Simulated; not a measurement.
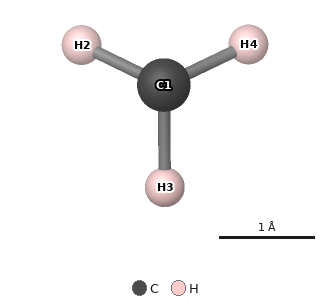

Fig. 1: The structure as given in the input (ball-and-stick view, seen at a tilt; atoms are numbered from 1 in the order of the input). Bond lengths as drawn: C–H 1.11 Å.

# Run report: CH3 (charge −1), frequency calculation

- system: CH3 (methane, ion(1-)), charge −1
- method: wB97M-V/def2-TZVPD, RKS

The geometry was optimised with wB97M-V/def2-TZVPD. Figures and captions count atoms from 1; the log counts them from 0 in places.

### Input file
```yaml
crystal:
  periodic: [false, false, false]
  atoms:
    - {symbol: C, position_ang: [-0.144956, -0.153799, 0.258730]}
    - {symbol: H, position_ang: [0.133981, 0.898586, 0.465409]}
    - {symbol: H, position_ang: [-0.782756, -0.107645, -0.646319]}
    - {symbol: H, position_ang: [0.793731, -0.637142, -0.077840]}
basis:
  gaussian:
    orbitals: def2-TZVPD
total_charge: -1
hamiltonian:
  xc: {name: wB97M-V}
phonons:
  temperatures: {t_min: 298.15, t_max: 298.15, t_step: 1}
```

Run as:
```bash
dft run job.yaml --threads 1 --pin off --max-ram 3480MiB --events-out events.jsonl --progress --plain --runs-dir runs
```

### What the program printed
```
Functional definition: wB97M-V
  name "wB97M-V"
  parameter omega = 0.3/bohr
  parameter cx = 0.15
  parameter cx01 = 1.007
  parameter cx10 = 0.259
  parameter css00 = 0.443
  parameter css04 = -1.437
  parameter css10 = -4.535
  parameter css20 = -3.390
  parameter css43 = 4.278
  parameter cos00 = 1.000
  parameter cos10 = 1.358
  parameter cos20 = 2.924
  parameter cos21 = -8.812
  parameter cos60 = -1.390
  parameter cos61 = 9.142
  parameter b = 6.0
  parameter c = 0.01
  gx(w, u) = 1 - cx + cx01*u + cx10*w
  gss(w, u) = css00 + css04*u^4 + css10*w + css20*w^2 + css43*w^4*u^3
  gos(w, u) = cos00 + cos10*w + (cos20 + cos21*u)*w^2 + (cos60 + cos61*u)*w^6
  exchange = spin_sum(e_x_unif_sr(omega)*gx(b97_w, b97_u_x)) + cx*exact_x_sr(omega) + exact_x_lr(omega)
  correlation = spin_sum(e_c_pw_mod_same_spin*gss(b97_w, b97_u_same))
      + integral(e_c_pw_mod_opposite_spin*gos(b97_w_opposite, b97_u_opposite)) + vv10(b, c)
327 factors; their error is unknown
187 factors; integrals over basis functions are off by at most 4.5e-7 eV
mean field evaluation 1: about -1083.0239 eV, gradient 9.2e0 eV
mean field evaluation 2: about -1083.2472 eV, gradient 6.9e0 eV
mean field evaluation 4: about -1083.3723 eV, gradient 4.8e-1 eV
mean field evaluation 8: about -1083.3719 eV, gradient 2.5e-1 eV
mean field evaluation 16: about -1083.3721 eV, gradient 5.9e-5 eV
mean field -1083.37209962 eV, -39.8131903250 hartree, gradient 5.9e-5 eV, S^2 0.000000; 0 other end points of the search recorded, 0 dependent functions left out
the calculation of the forces begins
reference -1083.37213930 eV, -39.8131917831 hartree; 5, 5 occupied and 59, 59 virtual orbitals, 327 factors
these checks for a lower state are left out or cut short: stability, starts, cluster_reference, orbital_swaps, neighbouring_geometries, increment
327 factors; their error is unknown
187 factors; integrals over basis functions are off by at most 4.5e-7 eV
mean field -1083.37200134 eV, -39.8131867132 hartree, gradient 2.7e-6 eV, S^2 0.000000; 0 other end points of the search recorded, 0 dependent functions left out
the calculation of the forces begins
reference -1083.37204102 eV, -39.8131881715 hartree; 5, 5 occupied and 59, 59 virtual orbitals, 327 factors
these checks for a lower state are left out or cut short: stability, starts, cluster_reference, orbital_swaps, neighbouring_geometries, increment
327 factors; their error is unknown
187 factors; integrals over basis functions are off by at most 4.5e-7 eV
mean field evaluation 32: about -1083.3720 eV, gradient 2.7e-6 eV
mean field -1083.37200128 eV, -39.8131867113 hartree, gradient 2.7e-6 eV, S^2 0.000000; 0 other end points of the search recorded, 0 dependent functions left out
the calculation of the forces begins
reference -1083.37204095 eV, -39.8131881691 hartree; 5, 5 occupied and 59, 59 virtual orbitals, 327 factors
these checks for a lower state are left out or cut short: stability, starts, cluster_reference, orbital_swaps, neighbouring_geometries, increment
327 factors; their error is unknown
187 factors; integrals over basis functions are off by at most 4.5e-7 eV
mean field -1083.37200095 eV, -39.8131866989 hartree, gradient 2.7e-6 eV, S^2 0.000000; 0 other end points of the search recorded, 0 dependent functions left out
the calculation of the forces begins
reference -1083.37204062 eV, -39.8131881567 hartree; 5, 5 occupied and 59, 59 virtual orbitals, 327 factors
these checks for a lower state are left out or cut short: stability, starts, cluster_reference, orbital_swaps, neighbouring_geometries, increment
327 factors; their error is unknown
187 factors; integrals over basis functions are off by at most 4.5e-7 eV
mean field -1083.37200091 eV, -39.8131866976 hartree, gradient 2.7e-6 eV, S^2 0.000000; 0 other end points of the search recorded, 0 dependent functions left out
the calculation of the forces begins
reference -1083.37204060 eV, -39.8131881559 hartree; 5, 5 occupied and 59, 59 virtual orbitals, 327 factors
these checks for a lower state are left out or cut short: stability, starts, cluster_reference, orbital_swaps, neighbouring_geometries, increment
327 factors; their error is unknown
187 factors; integrals over basis functions are off by at most 4.5e-7 eV
mean field -1083.37208357 eV, -39.8131897354 hartree, gradient 2.7e-6 eV, S^2 0.000000; 0 other end points of the search recorded, 0 dependent functions left out
the calculation of the forces begins
reference -1083.37212325 eV, -39.8131911933 hartree; 5, 5 occupied and 59, 59 virtual orbitals, 327 factors
these checks for a lower state are left out or cut short: stability, starts, cluster_reference, orbital_swaps, neighbouring_geometries, increment
327 factors; their error is unknown
187 factors; integrals over basis functions are off by at most 4.5e-7 eV
mean field -1083.37208367 eV, -39.8131897391 hartree, gradient 2.7e-6 eV, S^2 0.000000; 0 other end points of the search recorded, 0 dependent functions left out
the calculation of the forces begins
reference -1083.37212335 eV, -39.8131911973 hartree; 5, 5 occupied and 59, 59 virtual orbitals, 327 factors
these checks for a lower state are left out or cut short: stability, starts, cluster_reference, orbital_swaps, neighbouring_geometries, increment
327 factors; their error is unknown
187 factors; integrals over basis functions are off by at most 4.5e-7 eV
mean field evaluation 64: about -1083.3720 eV, gradient 1.0e-4 eV
mean field -1083.37201763 eV, -39.8131873121 hartree, gradient 2.7e-6 eV, S^2 0.000000; 0 other end points of the search recorded, 0 dependent functions left out
the calculation of the forces begins
reference -1083.37205729 eV, -39.8131887693 hartree; 5, 5 occupied and 59, 59 virtual orbitals, 327 factors
these checks for a lower state are left out or cut short: stability, starts, cluster_reference, orbital_swaps, neighbouring_geometries, increment
327 factors; their error is unknown
187 factors; integrals over basis functions are off by at most 4.5e-7 eV
mean field -1083.37201708 eV, -39.8131872917 hartree, gradient 2.7e-6 eV, S^2 0.000000; 0 other end points of the search recorded, 0 dependent functions left out
the calculation of the forces begins
reference -1083.37205678 eV, -39.8131887506 hartree; 5, 5 occupied and 59, 59 virtual orbitals, 327 factors
these checks for a lower state are left out or cut short: stability, starts, cluster_reference, orbital_swaps, neighbouring_geometries, increment
327 factors; their error is unknown
187 factors; integrals over basis functions are off by at most 4.5e-7 eV
mean field -1083.37208903 eV, -39.8131899359 hartree, gradient 2.7e-6 eV, S^2 0.000000; 0 other end points of the search recorded, 0 dependent functions left out
the calculation of the forces begins
reference -1083.37212869 eV, -39.8131913935 hartree; 5, 5 occupied and 59, 59 virtual orbitals, 327 factors
these checks for a lower state are left out or cut short: stability, starts, cluster_reference, orbital_swaps, neighbouring_geometries, increment
327 factors; their error is unknown
187 factors; integrals over basis functions are off by at most 4.5e-7 eV
mean field -1083.37208906 eV, -39.8131899371 hartree, gradient 2.7e-6 eV, S^2 0.000000; 0 other end points of the search recorded, 0 dependent functions left out
the calculation of the forces begins
reference -1083.37212875 eV, -39.8131913956 hartree; 5, 5 occupied and 59, 59 virtual orbitals, 327 factors
these checks for a lower state are left out or cut short: stability, starts, cluster_reference, orbital_swaps, neighbouring_geometries, increment
327 factors; their error is unknown
187 factors; integrals over basis functions are off by at most 4.5e-7 eV
mean field evaluation 96: about -1083.3721 eV, gradient 2.7e-6 eV
mean field -1083.37206813 eV, -39.8131891679 hartree, gradient 2.7e-6 eV, S^2 0.000000; 0 other end points of the search recorded, 0 dependent functions left out
the calculation of the forces begins
reference -1083.37210783 eV, -39.8131906266 hartree; 5, 5 occupied and 59, 59 virtual orbitals, 327 factors
these checks for a lower state are left out or cut short: stability, starts, cluster_reference, orbital_swaps, neighbouring_geometries, increment
327 factors; their error is unknown
187 factors; integrals over basis functions are off by at most 4.5e-7 eV
mean field -1083.37206824 eV, -39.8131891718 hartree, gradient 2.7e-6 eV, S^2 0.000000; 0 other end points of the search recorded, 0 dependent functions left out
the calculation of the forces begins
reference -1083.37210790 eV, -39.8131906292 hartree; 5, 5 occupied and 59, 59 virtual orbitals, 327 factors
these checks for a lower state are left out or cut short: stability, starts, cluster_reference, orbital_swaps, neighbouring_geometries, increment
327 factors; their error is unknown
187 factors; integrals over basis functions are off by at most 4.5e-7 eV
mean field -1083.37206086 eV, -39.8131889006 hartree, gradient 2.7e-6 eV, S^2 0.000000; 0 other end points of the search recorded, 0 dependent functions left out
the calculation of the forces begins
reference -1083.37210055 eV, -39.8131903592 hartree; 5, 5 occupied and 59, 59 virtual orbitals, 327 factors
these checks for a lower state are left out or cut short: stability, starts, cluster_reference, orbital_swaps, neighbouring_geometries, increment
327 factors; their error is unknown
187 factors; integrals over basis functions are off by at most 4.5e-7 eV
mean field -1083.37206098 eV, -39.8131889052 hartree, gradient 2.7e-6 eV, S^2 0.000000; 0 other end points of the search recorded, 0 dependent functions left out
the calculation of the forces begins
reference -1083.37210065 eV, -39.8131903628 hartree; 5, 5 occupied and 59, 59 virtual orbitals, 327 factors
Total energy: -1083.37213930 eV, -39.8131917831 hartree
Atom 0 at    -0.144956    -0.153799     0.258730 Å, force     0.000047     0.000023    -0.000006 eV/Å
Atom 1 at     0.133981     0.898586     0.465409 Å, force    -0.000006    -0.000027     0.000003 eV/Å
Atom 2 at    -0.782756    -0.107645    -0.646319 Å, force    -0.000020    -0.000005    -0.000011 eV/Å
Atom 3 at     0.793731    -0.637142    -0.077840 Å, force    -0.000021     0.000009     0.000015 eV/Å
Dipole moment:     0.178488     0.189375    -0.318586 e Å
Vibrations: 976.41 1430.15 1430.16 2868.76 2920.10 2920.11 cm⁻¹, zero-point energy 0.777734 eV
```

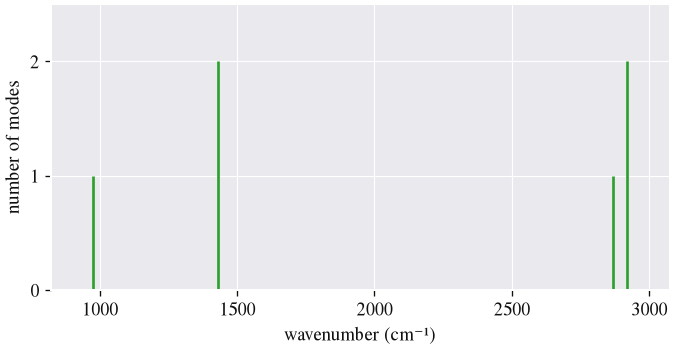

Fig. 2: Harmonic vibrational wavenumbers from the force constants; neighbouring modes closer than 9 cm⁻¹ are counted in one stick. 6 modes from 976 to 2920 cm⁻¹, none imaginary.

### Key numbers

| quantity | value |
| --- | --- |
| outcome | converged |
| total energy | −39.813192 hartree |
| basis functions | 64 |
| largest force | 0.000 eV/Å |
| zero-point energy | 0.028581 hartree |
| wavenumbers, lowest and highest | 976 and 2920 cm⁻¹ |
| hardware | 1 thread of Arm Neoverse V1, 24 GiB of memory available, shared host |
| wall time | 23 s |
| peak memory | 0.11 GiB |
